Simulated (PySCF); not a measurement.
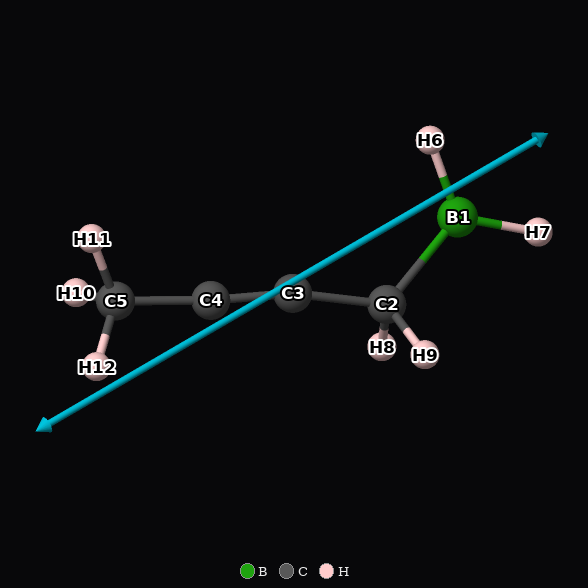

The double arrow shows the direction of the transition dipole to excited singlet state 2 (its length means nothing). Geometry: a distorted geometry made from a computed GFN2-xTB structure, not a minimum. Properties computed with TDDFT PBE0/def2-SVPD, vertical, gas phase, core orbitals frozen in the response (PySCF 2.14.0).

Question. How is the transition polarised?

Answer. Close to the long direction B1···C5.

Question. Where does the transition lie, and how strong is it?

Answer. 4.30 eV (288 nm), oscillator strength 0.021, mainly HOMO−1 → LUMO (weight 0.96); transition dipole 1.14 D.

The TDDFT PBE0/def2-SVPD run behind this (12 atoms in its input) needed 13 s of wall time on one thread (processor not recorded).
